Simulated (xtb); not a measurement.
# C2H7NSe (SMILES C[Se]CN): GFN2-xTB

We compute a structure relaxation of C2H7NSe. 

The results are computed with xtb 6.7.1.

1 further run of the same task is left out (set aside as unsound or not needed).

**1. Starting point**

C2H7NSe: 11 atoms, total charge 0, spin state singlet. SMILES: `C[Se]CN`. Geometry: a rough force-field guess. This is one conformer, not always the lowest. The run starts from this shape.

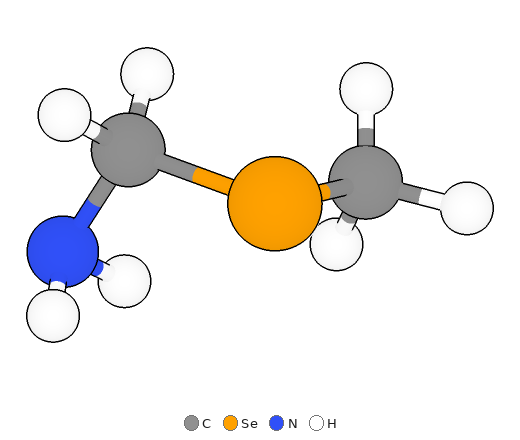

Viewed from a chosen angle; carbon grey, selenium orange, nitrogen blue, hydrogen white.

**2. A geometry optimisation at GFN2-xTB**

Input file detailed.inp:

```
$chrg 0
$spin 0
$end
```

Input file mol.sdf:

```

     RDKit          3D

 11 10  0  0  0  0  0  0  0  0999 V2000
   -1.2878    1.0378    0.2215 C   0  0  0  0  0  0  0  0  0  0  0  0
    0.5542    1.1800    0.6576 Se  0  0  0  0  0  2  0  0  0  0  0  0
    0.7981   -0.7452    0.4524 C   0  0  0  0  0  0  0  0  0  0  0  0
    1.1842   -1.0876   -0.9246 N   0  0  0  0  0  0  0  0  0  0  0  0
   -1.4640    0.6840   -0.8373 H   0  0  0  0  0  0  0  0  0  0  0  0
   -1.7762    2.1153    0.2649 H   0  0  0  0  0  0  0  0  0  0  0  0
   -1.8345    0.4241    0.9339 H   0  0  0  0  0  0  0  0  0  0  0  0
    1.7338   -1.0264    1.0901 H   0  0  0  0  0  0  0  0  0  0  0  0
   -0.0565   -1.2874    0.8657 H   0  0  0  0  0  0  0  0  0  0  0  0
    0.2934   -0.8161   -1.4823 H   0  0  0  0  0  0  0  0  0  0  0  0
    1.9207   -0.5354   -1.2212 H   0  0  0  0  0  0  0  0  0  0  0  0
  2  1  1  0
  3  2  1  0
  4  3  1  0
  5  1  1  0
  6  1  1  0
  7  1  1  0
  8  3  1  0
  9  3  1  0
 10  4  1  0
 11  4  1  0
M  END
$$$$
```

Command:

```bash
xtb --gfn 2 -o --json -I detailed.inp -- mol.sdf > out.txt 2> xtb.err
```

Log:

```text
* xtb version 6.7.1
[...]
          :  # basis functions                  29          :
[...]
          :  # electrons                        26          :
[...]
          :  Hamiltonian                  GFN2-xTB          :
[...]
          :  net charge                          0          :
          :  unpaired electrons                  0          :
[...]
   *** convergence criteria satisfied after 11 iterations ***
[...]
   *** GEOMETRY OPTIMIZATION CONVERGED AFTER 18 ITERATIONS ***
[...]
   *** convergence criteria satisfied after 3 iterations ***
[...]
         ::                     SUMMARY                     ::
         :::::::::::::::::::::::::::::::::::::::::::::::::::::
         :: total energy             -13.922224945644 Eh    ::
         :: gradient norm              0.000341870090 Eh/a0 ::
         :: HOMO-LUMO gap              3.947730325805 eV    ::
         ::.................................................::
         :: SCC energy               -14.067598871922 Eh    ::
         :: -> isotropic ES            0.012085467911 Eh    ::
         :: -> anisotropic ES          0.002692802468 Eh    ::
         :: -> anisotropic XC          0.010053659459 Eh    ::
         :: -> dispersion             -0.005740823008 Eh    ::
         :: repulsion energy           0.145373926278 Eh    ::
         :: add. restraining           0.000000000000 Eh    ::
         :: total charge              -0.000000000000 e     ::
         :::::::::::::::::::::::::::::::::::::::::::::::::::::
[...]
        13        2.0000           -0.3585024              -9.7553 (HOMO)
        14                         -0.2134260              -5.8076 (LUMO)
[...]
     #   Z          covCN         q      C6AA      α(0)
     1   6          3.742    -0.054    21.630     6.635
     2  34          1.921    -0.288   245.597    27.308
     3   6          3.704     0.047    19.930     6.383
     4   7          2.636    -0.298    27.671     7.813
     5   1          0.925     0.048     2.348     2.396
     6   1          0.925     0.060     2.196     2.317
     7   1          0.925     0.053     2.287     2.365
     8   1          0.925     0.059     2.215     2.327
     9   1          0.925     0.055     2.256     2.349
    10   1          0.860     0.157     1.354     1.823
    11   1          0.860     0.162     1.325     1.803
[...]
     #   Z sym  total        # sym  WBO       # sym  WBO       # sym  WBO
 ---------------------------------------------------------------------------
     1   6      3.987 --     2      1.056     7      0.972     5      0.972
                             6      0.970
     2  34      2.196 --     1      1.056     3      0.918     4      0.114
     3   6      3.973 --     4      1.117     8      0.962     9      0.960
                             2      0.918
     4   7      3.151 --     3      1.117    11      0.958    10      0.958
                             2      0.114
     5   1      0.998 --     1      0.972
     6   1      0.996 --     1      0.970
     7   1      0.997 --     1      0.972
     8   1      0.997 --     3      0.962
     9   1      0.997 --     3      0.960
    10   1      0.975 --     4      0.958
[...]
molecular dipole:
                 x           y           z       tot (Debye)
 q only:       -0.297      -0.578      -0.535
   full:       -0.569      -0.491      -0.709       2.627
molecular quadrupole (traceless):
[...]
          | TOTAL ENERGY              -13.922224945644 Eh   |
          | GRADIENT NORM               0.000341870090 Eh/α |
          | HOMO-LUMO GAP               3.947730325805 eV   |
           -------------------------------------------------
[...]
```

Standard error:

```text
normal termination of xtb
```

Wall time 0.12 s (1 thread of Arm Neoverse N1, shared host).

The path in brief:

```
step  energy from the first frame kept (eV)
   0                                 0.0000
   1                                -0.5072
   2                                -0.5934
   3                                -0.6183
   4                                -0.6261
   5                                -0.6280
   6                                -0.6287
   7                                -0.6292
   8                                -0.6295
   9                                -0.6298
  10                                -0.6300
  11                                -0.6303
  12                                -0.6305
  13                                -0.6308
  14                                -0.6309
  15                                -0.6311
  16                                -0.6312
  17                                -0.6314
```

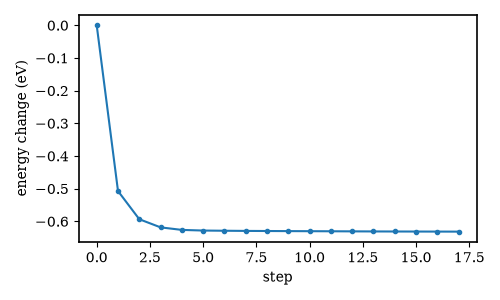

Energy along the run.

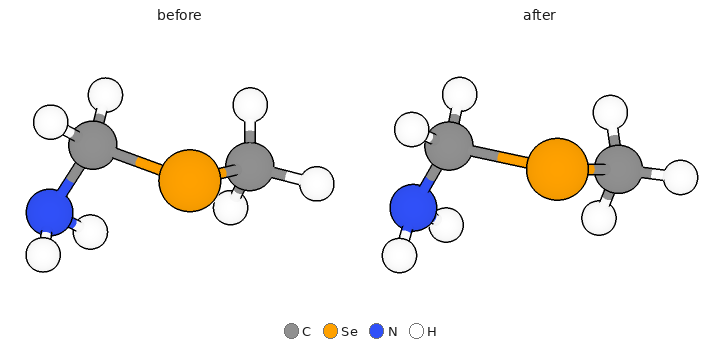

Before and after, at one scale.

After the run. Bond lengths: C1–Se2 1.957 Å, Se2–C3 2.048 Å, C3–N4 1.406 Å, C1–H5 1.088 Å, C1–H6 1.086 Å, C1–H7 1.087 Å, C3–H8 1.090 Å, C3–H9 1.091 Å, N4–H10 1.012 Å, N4–H11 1.012 Å. Some angles: C1–Se2–C3 96.6°, Se2–C3–N4 117.0°, Se2–C1–H5 110.0°, Se2–C1–H6 107.2°, Se2–C1–H7 109.1°, Se2–C3–H8 103.8°, Se2–C3–H9 104.2°, N4–C3–H8 110.6°, N4–C3–H9 110.6°, C3–N4–H10 113.2°.

**3. Results**

At GFN2-xTB:

| quantity | value |
| --- | --- |
| total energy at the end | -13.92222 Eh |
| dipole moment | 2.63 D |
| HOMO energy | -9.76 eV |
| LUMO energy | -5.81 eV |
| HOMO–LUMO gap | 3.95 eV |
| dispersion energy | -15.07 kJ/mol |
| mean polarisability (D4 model) | 63.5 bohr³ |

In words: At the final geometry: Bond lengths: C1–Se2 1.957 Å, Se2–C3 2.048 Å, C3–N4 1.406 Å, C1–H5 1.088 Å, C1–H6 1.086 Å, C1–H7 1.087 Å, C3–H8 1.090 Å, C3–H9 1.091 Å, N4–H10 1.012 Å, N4–H11 1.012 Å. Some angles: C1–Se2–C3 96.6°, Se2–C3–N4 117.0°, Se2–C1–H5 110.0°, Se2–C1–H6 107.2°, Se2–C1–H7 109.1°, Se2–C3–H8 103.8°, Se2–C3–H9 104.2°, N4–C3–H8 110.6°, N4–C3–H9 110.6°, C3–N4–H10 113.2°. The optimisation took 18 steps and changed the energy by -0.631 eV.
